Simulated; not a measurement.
# Squeezing and shearing wurtzite SiC, size series (252 atoms)

How stiff is wurtzite SiC, size series (252 atoms), and how do its levels respond to strain?

Program: an electronic-structure code. Level of theory: Kohn-Sham DFT, PBE, PAW (set soft_2), plane waves. Results are calculated unless marked as measured.

## 1. The starting structure

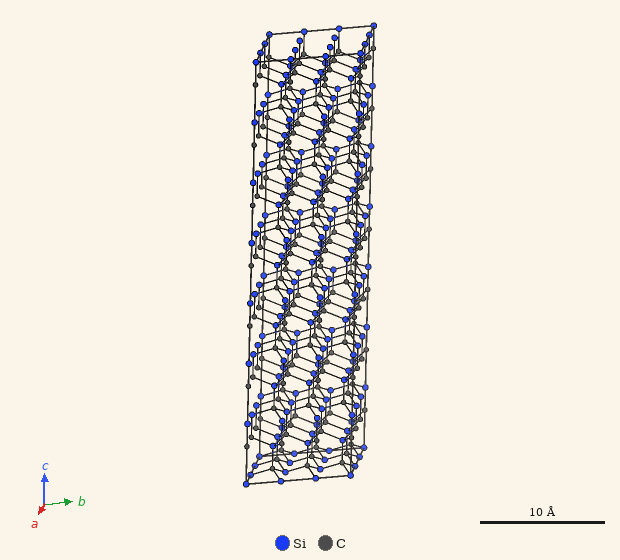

The cell as given, slightly off an axis (silicon blue, carbon dark grey). Bonds to atoms that aren't drawn are left out. Some periodic images of atoms are drawn too.

The cell holds 252 atoms: 126 Si and 126 C. Its edges and angles: a = 9.228 Å, b = 9.228 Å, c = 35.336 Å, α = 90.0°, β = 90.0°, γ = 120.0°. It derives from SiC (wurtzite), repeated 3×3×7. Wurtzite SiC (a = 3.076 Å, c = 5.048 Å), 3 x 3 x 7 conventional cells; ideal positions.

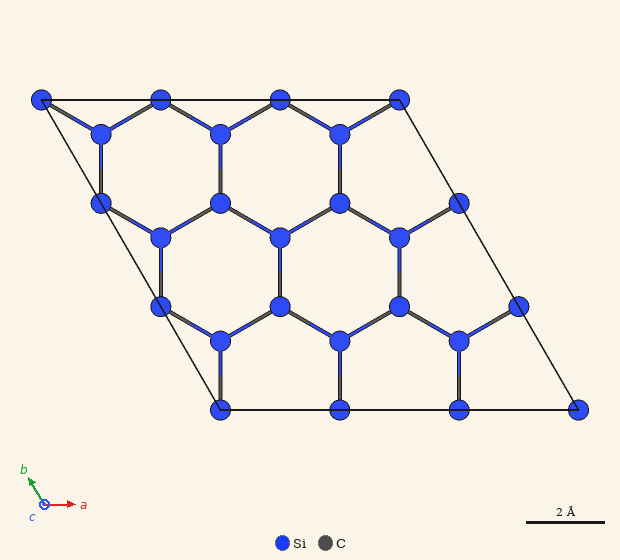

A slice 6 Å thick through the middle of the cell. Bonds to atoms that aren't drawn are left out. C lies hidden behind other atoms in this view.

What the set-up can't give: Sampling is at Γ alone.

## 2. Single point at the start

A single point comes first, to see the forces before anything moves.

Contents of input.yaml:

```yaml
crystal:
  lattice:
    - [9.228, 0.0, 0.0]
    - [-4.614, 7.99168, 0.0]
    - [0.0, 0.0, 35.336]
  atoms:
    - { symbol: Si, position: [0.0, 0.0, 0.0] }
    - { symbol: C, position: [0.11111, 0.22222, 0.01786] }
    - { symbol: Si, position: [0.11111, 0.22222, 0.07143] }
    - { symbol: C, position: [0.0, 0.0, 0.08929] }
    - { symbol: Si, position: [0.0, 0.0, 0.14286] }
    - { symbol: C, position: [0.11111, 0.22222, 0.16071] }
    - { symbol: Si, position: [0.11111, 0.22222, 0.21429] }
    - { symbol: C, position: [0.0, 0.0, 0.23214] }
    - { symbol: Si, position: [0.0, 0.0, 0.28571] }
    - { symbol: C, position: [0.11111, 0.22222, 0.30357] }
    - { symbol: Si, position: [0.11111, 0.22222, 0.35714] }
    - { symbol: C, position: [0.0, 0.0, 0.375] }
    - { symbol: Si, position: [0.0, 0.0, 0.42857] }
    - { symbol: C, position: [0.11111, 0.22222, 0.44643] }
    - { symbol: Si, position: [0.11111, 0.22222, 0.5] }
    - { symbol: C, position: [0.0, 0.0, 0.51786] }
    - { symbol: Si, position: [0.0, 0.0, 0.57143] }
    - { symbol: C, position: [0.11111, 0.22222, 0.58929] }
    - { symbol: Si, position: [0.11111, 0.22222, 0.64286] }
    - { symbol: C, position: [0.0, 0.0, 0.66071] }
    - { symbol: Si, position: [0.0, 0.0, 0.71429] }
    - { symbol: C, position: [0.11111, 0.22222, 0.73214] }
    - { symbol: Si, position: [0.11111, 0.22222, 0.78571] }
    - { symbol: C, position: [0.0, 0.0, 0.80357] }
    - { symbol: Si, position: [0.0, 0.0, 0.85714] }
    - { symbol: C, position: [0.11111, 0.22222, 0.875] }
    - { symbol: Si, position: [0.11111, 0.22222, 0.92857] }
    - { symbol: C, position: [0.0, 0.0, 0.94643] }
    - { symbol: Si, position: [0.0, 0.33333, 0.0] }
    - { symbol: C, position: [0.11111, 0.55556, 0.01786] }
    - { symbol: Si, position: [0.11111, 0.55556, 0.07143] }
    - { symbol: C, position: [0.0, 0.33333, 0.08929] }
    [... 214 atom lines left out ...]
    - { symbol: Si, position: [0.77778, 0.88889, 0.78571] }
    - { symbol: C, position: [0.66667, 0.66667, 0.80357] }
    - { symbol: Si, position: [0.66667, 0.66667, 0.85714] }
    - { symbol: C, position: [0.77778, 0.88889, 0.875] }
    - { symbol: Si, position: [0.77778, 0.88889, 0.92857] }
    - { symbol: C, position: [0.66667, 0.66667, 0.94643] }
kpoints:
  mp_grid: { grid: [1, 1, 1] }
hamiltonian:
  xc: pbe
scf:
  occupations: { method: gaussian, width: 0.025 }
output:
  forces: true
```

Command:

```
$ dft run input.yaml --threads 8 --pin off --max-ram 15872MiB --backend cpu --events-out ev --progress --plain --runs-dir out
```

Numbers of over 12 decimals in the logs are rounded to 6 here.

Output:

```text
Warning: the atoms were moved onto the symmetric positions of the space group found under crystal.symmetry.tolerance 1.0e-5 (fractional; no operation is sought that the atoms, as they stand in a round, miss by more than twice it, and no atom is moved by as much as it), and the run uses the moved positions. [...]
Engine: dft, aarch64-unknown-linux-gnu
Pseudopotentials: kind: paw
Pseudopotential: Si, paw, valence charge 4, recommended cutoff 420 eV (normal), Si.paw
Pseudopotential: C, paw, valence charge 4, recommended cutoff 420 eV (normal), C.paw
[... 5 lines on functional and potentials left out ...]
Crystal: 252 atoms, lattice volume = 2605.932 Å³
Basis set: ecut = 420 eV, 50987 PW (Γ), exchange–correlation on 128×128×480 points (8 copies of the dense FFT grid, shifted against one another)
Bands: 756, of which v1, the nominal top of the filled ones, is band 504 counted from 1 (503 counted from 0)
Symmetry: 756 space group operations
Space group: P63mc (ITA 186), of the structure as read, at distance tolerance 1.4e-4 Å
k-points: 1
[... 5 lines on functional and potentials left out ...]
Initial density: superposition of atomic densities (neutral atoms: chi_scale 0, normalization atom), corrected by the library's trained network
Initial wavefunctions: pseudopotential atomic-orbital guess
Functional: x = pbe(κ = 0.804, μ = 0.219515), c = pbe(β = 0.066725)
SCF iter   1: F=—  HF=-111748.024422 eV  |F-HF|=—  |Δ(HF+E_count)|=         —  Δρ=5.98e-3  dr2=6.96e-1  ethr=1.77e-3  ⟨swp⟩=5.0  Hψ=3269  notcnv=0  defer=183
preconditioner: auto → Resta (q_TF=auto, 2.329 Å⁻¹)  ε∞=4.9  [insulator: Δε(μ)=2.224 eV  Ē_g=11.690 eV  σ=0.025 eV  W_gap=1.00  n_scr=548 (ndim 8)  ℏωp=23.1 eV  f_vac=0.000  D(μ)=0.00/eV (n_scr^D=0)  ε∞_Penn≈4.9]
SCF iter   2: F=—  HF=-111747.901413 eV  |F-HF|=—  |Δ(HF+E_count)|=   1.23e-1  Δρ=2.99e-3  dr2=1.51e-1  ethr=6.90e-5  ⟨swp⟩=2.0  Hψ=1016  notcnv=0  defer=204
SCF iter   3: F=—  HF=-111747.886735 eV  |F-HF|=—  |Δ(HF+E_count)|=   1.47e-2  Δρ=5.26e-4  dr2=5.57e-3  ethr=1.50e-5  ⟨swp⟩=2.0  Hψ=1014  notcnv=0  defer=32
automatic band count: iteration 3 solves 584 bands in place of 756: the levels show a gap, and the empty bands left out lie too high to hold charge; the band table lists the bands solved (type scf.n_extra_bands for more)
SCF iter   4: F=—  HF=-111747.888275 eV  |F-HF|=—  |Δ(HF+E_count)|=   1.54e-3  Δρ=8.10e-5  dr2=1.49e-4  ethr=5.52e-7  ⟨swp⟩=2.0  Hψ=1014  notcnv=0  defer=32
SCF iter   5: F=—  HF=-111747.889112 eV  |F-HF|=—  |Δ(HF+E_count)|=   8.37e-4  Δρ=1.12e-5  dr2=2.98e-6  ethr=1.48e-8  ⟨swp⟩=2.0  Hψ=1014  notcnv=0  defer=32
SCF iter   6: F=—  HF=-111747.890774 eV  |F-HF|=—  |Δ(HF+E_count)|=   1.66e-3  Δρ=1.69e-6  dr2=6.24e-8  ethr=9.92e-12  ⟨swp⟩=3.0  Hψ=2130  notcnv=0
SCF iter   7: F=-111747.890774 eV  HF=-111747.890774 eV  |F-HF|=1.46e-9  |Δ(HF+E_count)|=   7.57e-8  Δρ=2.50e-7  dr2=1.11e-9  ethr=6.19e-12  ⟨swp⟩=2.0  Hψ=1602  notcnv=0
SCF 1 converged in 7 iterations: F = -111747.890774 eV  dr2 = 1.11e-9
  greatest PAW one-centre occupation: 0.636 electrons in one spin orbital (limit 2), on the C atom at site 251 (counted from 0), in its partial waves of l = 0
SCF converged after 7 iterations
Free energy (F): -111747.890774 eV
Harris-Foulkes:  -111747.890774 eV  (|F-HF|=1.46e-9)
Internal energy: -111747.890774 eV  (E = F + TS)
E sigma→0 (E₀):  -111747.890774 eV
Fermi energy:    10.824230 eV
--- Per-component energies (eV) ---
  E_band       = 3722.159297
  E_kinetic    = 17239.455246
  E_local      = -13374.649796  (includes V_loc(G=0)·N_el)
  E_nonlocal   = 6499.232121
  E_hartree    = 4165.150978
  E_xc         = -13301.094395
  E_vxc        = -13792.103356  (∫ρ·V_xc dr)
  E_paw        = -77138.530416  (= ΣΔE_a)
  E_vpaw       = -1180.078047  (= ΣTr[D̂ρ^β])
  E_aug_tail   = 0.001720  (compensation charges beyond the density's cutoff)
  E_ewald      = -35837.456231
  E_smearing   = -0.000000  (= −TS)
  E_closure    = -0.000000  (closes the sum)
  Σ components = -111747.890774   (vs F -111747.890774, Δ=0.00e0)
--- Forces (eV/Å), atoms counted from 1 ---
  atom   1  Si    -0.00000000     0.00000000     0.19974879
  atom   2  C      0.00000000    -0.00000000    -0.19974734
  atom   3  Si     0.00000000    -0.00000000     0.19974879
  atom   4  C      0.00000000     0.00000000    -0.19974734
  atom   5  Si    -0.00000000     0.00000000     0.19974879
  atom   6  C     -0.00000000    -0.00000000    -0.19974734
  atom   7  Si    -0.00000000    -0.00000000     0.19974879
  atom   8  C     -0.00000000     0.00000000    -0.19974734
  atom   9  Si    -0.00000000     0.00000000     0.19974879
  atom  10  C     -0.00000000    -0.00000000    -0.19974734
  atom  11  Si     0.00000000    -0.00000000     0.19974879
  atom  12  C      0.00000000     0.00000000    -0.19974734
  atom  13  Si    -0.00000000     0.00000000     0.19974879
  atom  14  C      0.00000000    -0.00000000    -0.19974734
[...]
atom 251  Si     0.00000000    -0.00000000     0.19974879
  atom 252  C     -0.00000000    -0.00000000    -0.19974734
  max |Σ_I F_I| component: 1.83e-4 eV/Å
```

Run time: 29 s. Hardware: 8 threads of Arm Neoverse V1, shared host; peak memory 4.5 GiB.

The program notes that positions were snapped to a detected symmetry.

The r.m.s. force at the start is 0.12 eV/Å.

## 3. Cell and atoms relaxed

The cell is relaxed with the atoms, since the starting lattice needn't suit this functional.

Contents of input.yaml:

```yaml
crystal:
  lattice:
    - [9.228, 0.0, 0.0]
    - [-4.614, 7.99168, 0.0]
    - [0.0, 0.0, 35.336]
  atoms:
    [... the 252 atom lines of step 2 ...]
kpoints:
  mp_grid: { grid: [1, 1, 1] }
hamiltonian:
  xc: pbe
scf:
  occupations: { method: gaussian, width: 0.025 }
output:
  forces: true
relax:
  f_tol: 0.05
  max_steps: 150
  cell: {}
```

Output:

```text
[...]
Crystal: 252 atoms, lattice volume = 2605.932 Å³
Basis set: ecut = 420 eV, 50987 PW (Γ), exchange–correlation on 128×128×480 points (8 copies of the dense FFT grid, shifted against one another)
Bands: 756, of which v1, the nominal top of the filled ones, is band 504 counted from 1 (503 counted from 0)
Symmetry: 756 space group operations
[...]
k-points: 1
[...]
SCF iter   1: F=—  HF=-111748.024430 eV  |F-HF|=—  |Δ(HF+E_count)|=         —  Δρ=5.98e-3  dr2=6.96e-1  ethr=1.77e-3  ⟨swp⟩=5.0  Hψ=3269  notcnv=0  defer=183
[...]
SCF iter   6: F=—  HF=-111747.890774 eV  |F-HF|=—  |Δ(HF+E_count)|=   1.65e-3  Δρ=1.76e-6  dr2=6.63e-8  ethr=9.92e-12  ⟨swp⟩=3.0  Hψ=2296  notcnv=0
SCF iter   7: F=-111747.890774 eV  HF=-111747.890774 eV  |F-HF|=1.54e-9  |Δ(HF+E_count)|=   8.52e-8  Δρ=2.58e-7  dr2=1.16e-9  ethr=6.58e-12  ⟨swp⟩=2.0  Hψ=1774  notcnv=0
SCF 1 converged in 7 iterations: F = -111747.890774 eV  dr2 = 1.16e-9
[...]
relax step   1: F+E_penalty+E_count = -111747.89077450 eV  Δ(F+E_penalty+E_count) = +0.000e0 eV  max|allowed force component| = 1.997e-1 eV/Å  Δτ_max = 0.0000 Å  P = +4.220 GPa  Ω = 2605.932 Å³  (7 SCF iters, dr2 threshold 1.00e-7 eV, accepted)
[...]
relax step   2: F+E_penalty+E_count = -111748.68570026 eV  Δ(F+E_penalty+E_count) = -7.949e-1 eV  max|allowed force component| = 1.254e-3 eV/Å  Δτ_max = 0.0105 Å  P = +1.692 GPa  Ω = 2633.231 Å³  energy of the carried Pulay correction = -5.051e-2 eV  (6 SCF iters, dr2 threshold 2.52e-5 eV, accepted)
[...]
relax step   3: F+E_penalty+E_count = -111748.90129211 eV  Δ(F+E_penalty+E_count) = -2.156e-1 eV  max|allowed force component| = 1.997e-2 eV/Å  Δτ_max = 0.0023 Å  P = +0.643 GPa  Ω = 2646.390 Å³  energy of the carried Pulay correction = -7.467e-2 eV  (6 SCF iters, dr2 threshold 2.52e-5 eV, accepted)
[...]
relax step   4: F+E_penalty+E_count = -111748.90909151 eV  Δ(F+E_penalty+E_count) = -7.799e-3 eV  max|allowed force component| = 1.657e-2 eV/Å  Δτ_max = 0.0006 Å  P = -0.007 GPa  Ω = 2654.407 Å³  energy of the carried Pulay correction = -8.933e-2 eV  (6 SCF iters, dr2 threshold 3.63e-6 eV, accepted)
[...]
relax step   5: F+E_penalty+E_count = -111748.91036660 eV  Δ(F+E_penalty+E_count) = -1.275e-3 eV  max|allowed force component| = 8.609e-5 eV/Å  Δτ_max = 0.0005 Å  P = +0.001 GPa  Ω = 2654.325 Å³  energy of the carried Pulay correction = -8.918e-2 eV  (6 SCF iters, dr2 threshold 4.18e-8 eV, accepted)
relax step   6: F+E_penalty+E_count = -111749.00412641 eV  Δ(F+E_penalty+E_count) = -9.376e-2 eV  max|allowed force component| = 1.515e-5 eV/Å  Δτ_max = 0.0000 Å  P = +0.057 GPa  Ω = 2654.325 Å³  stress off target by 7.49e-2 GPa  SCF on the basis re-selected at this cell (its energy is not comparable with the rows above)  (8 SCF iters)
[...]
relax step   7: F+E_penalty+E_count = -111749.00300496 eV  Δ(F+E_penalty+E_count) = +1.121e-3 eV  max|allowed force component| = 6.172e-6 eV/Å  Δτ_max = 0.0000 Å  P = +0.001 GPa  Ω = 2655.019 Å³  energy of the carried Pulay correction = -1.277e-3 eV  (6 SCF iters, dr2 threshold 1.40e-8 eV, accepted)
[...]
relax step   8: F+E_penalty+E_count = -111749.00633353 eV  Δ(F+E_penalty+E_count) = -3.329e-3 eV  max|allowed force component| = 7.911e-6 eV/Å  Δτ_max = 0.0000 Å  P = +0.001 GPa  Ω = 2655.019 Å³  stress off target by 7.57e-4 GPa  SCF on the basis re-selected at this cell (its energy is not comparable with the rows above)  (7 SCF iters)
[...]
SCF converged after 7 iterations
Free energy (F): -111749.006334 eV
[...]
Internal energy: -111749.006334 eV  (E = F + TS)
E sigma→0 (E₀):  -111749.006334 eV
Fermi energy:    10.650507 eV
[...]
Σ components = -111749.006334   (vs F -111749.006334, Δ=0.00e0)
[...]
atom 252  C     -0.00000000    -0.00000000     0.00000791
  max |Σ_I F_I| component: 8.71e-9 eV/Å
--- Stress (GPa, compression-positive) ---
        0.000757       0.000000      -0.000000
        0.000000       0.000757      -0.000000
       -0.000000      -0.000000       0.000668
  P = ⅓ Tr σ = 0.0007 GPa (0.007 kbar)
--- Relaxed structure (6 steps of the walk, 6 accepted, 2 SCFs on fresh bases) ---
  F+E_penalty+E_count = -111749.00633353 eV   max|allowed force component| = 7.911e-6 eV/Å   (the final SCF, on the basis selected at the relaxed cell)
  cell:  # Å, volume = 2655.0190 Å³
    - [9.320205, -3.4123229260926e-18, 0]
    - [-4.660103, 8.071534, 0]
    - [0, 0, 35.292797]
  atoms:
    - { symbol: Si, position: [-3.7647438131901446e-17, -2.0008718159159486e-17, 0.00023632] }
    - { symbol: C, position: [0.111111, 0.222222, 0.017621] }
    - { symbol: Si, position: [0.111111, 0.222222, 0.071665] }
    - { symbol: C, position: [-3.7647438131901446e-17, -2.0008718159159486e-17, 0.089049] }
[...]
- { symbol: C, position: [0.666667, 0.666667, 0.946192] }
```

The job ended after 4.6 min (8 threads; peak memory 4.6 GiB; 36 min of CPU time).

The relaxation converged after 6 steps, with a largest force component of 8.0e-6 eV/Å.

## 4. Single point at the relaxed geometry

The electronic structure is read at the final geometry, in a run of its own.

Contents of input.yaml:

```yaml
crystal:
  lattice:
    - [9.32021, 0.0, 0.0]
    - [-4.6601, 8.07153, 0.0]
    - [0.0, 0.0, 35.2928]
  atoms:
    - { symbol: Si, position: [1.0, 1.0, 0.00024] }
    - { symbol: C, position: [0.11111, 0.22222, 0.01762] }
    - { symbol: Si, position: [0.11111, 0.22222, 0.07166] }
    - { symbol: C, position: [1.0, 1.0, 0.08905] }
    - { symbol: Si, position: [1.0, 1.0, 0.14309] }
    - { symbol: C, position: [0.11111, 0.22222, 0.16048] }
    [... 240 atom lines left out ...]
    - { symbol: Si, position: [0.77778, 0.88889, 0.78595] }
    - { symbol: C, position: [0.66667, 0.66667, 0.80334] }
    - { symbol: Si, position: [0.66667, 0.66667, 0.85738] }
    - { symbol: C, position: [0.77778, 0.88889, 0.87476] }
    - { symbol: Si, position: [0.77778, 0.88889, 0.92881] }
    - { symbol: C, position: [0.66667, 0.66667, 0.94619] }
kpoints:
  mp_grid: { grid: [1, 1, 1] }
hamiltonian:
  xc: pbe
scf:
  occupations: { method: gaussian, width: 0.025 }
output:
  forces: true
  stress: true
  populations: true
  dos:
    method: { smearing: { sigma: 0.1 } }
    de: 0.1
    projected: { site_lists: { C: [C], Si: [Si] } }
  eigenvalues: true
  write_density: true
  write_potential: true
  volumetric_format: npy
```

Output:

```text
[...]
Crystal: 252 atoms, lattice volume = 2655.019 Å³
Basis set: ecut = 420 eV, 51873 PW (Γ), exchange–correlation on 128×128×480 points (8 copies of the dense FFT grid, shifted against one another)
Bands: 756, of which v1, the nominal top of the filled ones, is band 504 counted from 1 (503 counted from 0)
Symmetry: 756 space group operations
[...]
k-points: 1
[...]
SCF iter   1: F=—  HF=-111749.119826 eV  |F-HF|=—  |Δ(HF+E_count)|=         —  Δρ=5.69e-3  dr2=6.39e-1  ethr=1.77e-3  ⟨swp⟩=6.0  Hψ=3454  notcnv=0  defer=99
[...]
SCF iter   7: F=-111749.006331 eV  HF=-111749.006331 eV  |F-HF|=2.28e-9  |Δ(HF+E_count)|=   8.22e-8  Δρ=2.87e-7  dr2=1.60e-9  ethr=5.50e-12  ⟨swp⟩=5.0  Hψ=3501  notcnv=0
SCF 1 converged in 7 iterations: F = -111749.006331 eV  dr2 = 1.60e-9
[...]
SCF converged after 7 iterations
Free energy (F): -111749.006331 eV
[...]
Internal energy: -111749.006331 eV  (E = F + TS)
E sigma→0 (E₀):  -111749.006331 eV
Fermi energy:    10.650290 eV
[...]
--- Forces (eV/Å), atoms counted from 1 ---
  atom   1  Si     0.00000000     0.00000000     0.00071089
  atom   2  C      0.00000000    -0.00000000    -0.00070947
  atom   3  Si    -0.00000000    -0.00000000     0.00071089
  atom   4  C      0.00000000     0.00000000    -0.00070947
  atom   5  Si     0.00000000    -0.00000000     0.00071089
  atom   6  C     -0.00000000    -0.00000000    -0.00070947
  atom   7  Si    -0.00000000     0.00000000     0.00071089
  atom   8  C      0.00000000    -0.00000000    -0.00070947
  atom   9  Si     0.00000000     0.00000000     0.00071089
  atom  10  C     -0.00000000    -0.00000000    -0.00070947
  atom  11  Si    -0.00000000    -0.00000000     0.00071089
  atom  12  C      0.00000000     0.00000000    -0.00070947
  atom  13  Si     0.00000000     0.00000000     0.00071089
  atom  14  C     -0.00000000    -0.00000000    -0.00070947
[...]
atom 251  Si     0.00000000     0.00000000     0.00071089
  atom 252  C      0.00000000     0.00000000    -0.00070947
  max |Σ_I F_I| component: 1.79e-4 eV/Å
--- Stress (GPa, compression-positive) ---
       -0.000450      -0.000000      -0.000000
        0.000000      -0.000450      -0.000000
        0.000000      -0.000000       0.003468
  P = ⅓ Tr σ = 0.0009 GPa (0.009 kbar)
--- Band table (eV) ---
[...]
--- Löwdin populations: 252 sites ---
  site symbol       q [e]
     0     Si      2.9134
     1      C      5.0068
     2     Si      2.9134
[...]
251      C      5.0068
  spilling = 0.009979 (of n_electrons = 1008.000000)
```

The job ended after 72 s (8 threads; peak memory 4.7 GiB).

Read from the output:

* free energy: -111749.0063 eV
* free energy per atom: -443.4484 eV/atom
* SCF cycles: 7
* pressure: 0.0008562 GPa
* r.m.s. force component: 0.00041 eV/Å
* longest force: 0.00071 eV/Å
* Fermi energy: 10.65 eV
* gap (highest filled to lowest empty level): 2.322 eV
* spilling of the projection: 0.009979

(Continued in part 2 of 3.)

[Logs are printed without paths, hosts, clocks, repeated set-up lines and the standing remarks that a program may print on its own settings, such as how far it seeks lower states.]

[Hosts, paths, dates, database ids (printed as entryN), source tags and the programs' standing remarks are cut or masked in the printed files.]
